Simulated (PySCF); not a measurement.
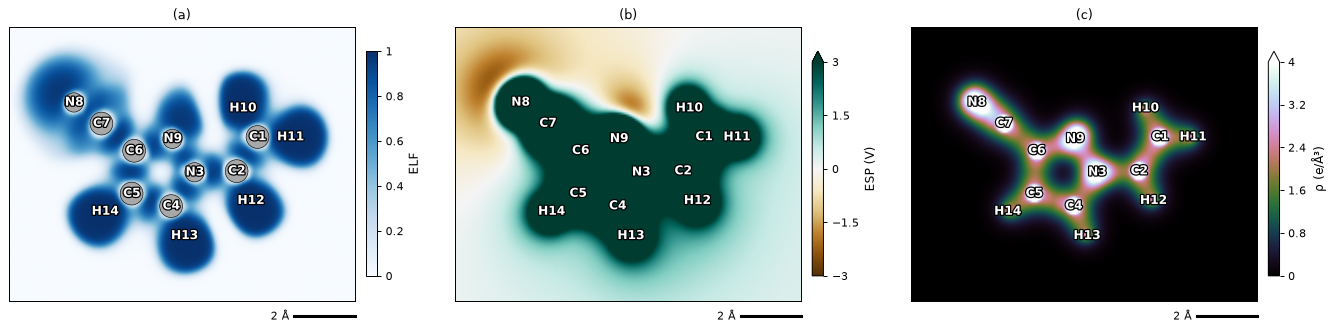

C₆H₅N₃ (SMILES C=Cn1ccc(C#N)n1). (a) electron localisation function; (b) electrostatic potential; (c) electron density on the molecular plane. Grey discs cover the atomic cores in the ELF map.

Geometry: GFN2-xTB.

Level of theory: PBE0/pcSseg-1, SCF density, gas phase, non-relativistic in PySCF.

The calculation's input:

```
{"job": {"kind": "nmr", "xc": "PBE0", "basis": "pcSseg-1"}, "charge": 0, "multiplicity": 1}
C     -2.285979     1.091253    -0.790847
C     -1.821071     0.015223    -0.176375
N     -0.467925    -0.198219     0.061052
C      0.079621    -1.274612     0.684394
C      1.434792    -1.083639     0.707136
C      1.620468     0.163053     0.059574
C      2.847432     0.809022    -0.172928
N      3.869363     1.299993    -0.341722
N      0.455565     0.672344    -0.318305
H     -1.614657     1.856825    -1.136917
H     -3.337870     1.225560    -0.958839
H     -2.453225    -0.781284     0.189492
H     -0.521861    -2.078655     1.057942
H      2.194668    -1.717336     1.114177
```

Run with:

```sh
OMP_NUM_THREADS=1 python probes_run.py task.json out
```

Question: What does the map show?

Answer:
- The section cuts through C, N and H sites.
- C–N (1.15 Å): the density is about 3.6 e/Å³ at the midpoint; the ELF peaks at about 0.85 between the atoms; a multiple bond.
- C–C (1.32 Å): ρ is about 2.3 e/Å³ halfway; the ELF peaks at about 0.90 between the atoms; a multiple bond.
- N–N (1.32 Å): the density is about 2.6 e/Å³ at the midpoint; the ELF peaks at about 0.90 between the atoms (localised, covalent bonding).
- C–H (1.07 Å): ρ at the midpoint is about 2.1 e/Å³; the ELF climbs to about 1 towards the hydrogen, as it does in any bond to H (an ordinary covalent bond to hydrogen).
- C–N (1.33 Å): ρ is about 2.5 e/Å³ halfway; the ELF peaks at about 0.90 between the atoms; a covalent bond.
- The ELF also peaks beside N9 and N8, away from the bonds: lone-pair regions.
- Outside the dense part of the molecule the potential is most negative (−2.2 V) near N8.

Time and hardware: the PBE0/pcSseg-1 NMR shielding run behind this (14 atoms in its input) needed 29 s (wall time) on one thread of Arm Neoverse V1, with a peak memory of 0.79 GiB. The host was shared, so the time is rough.
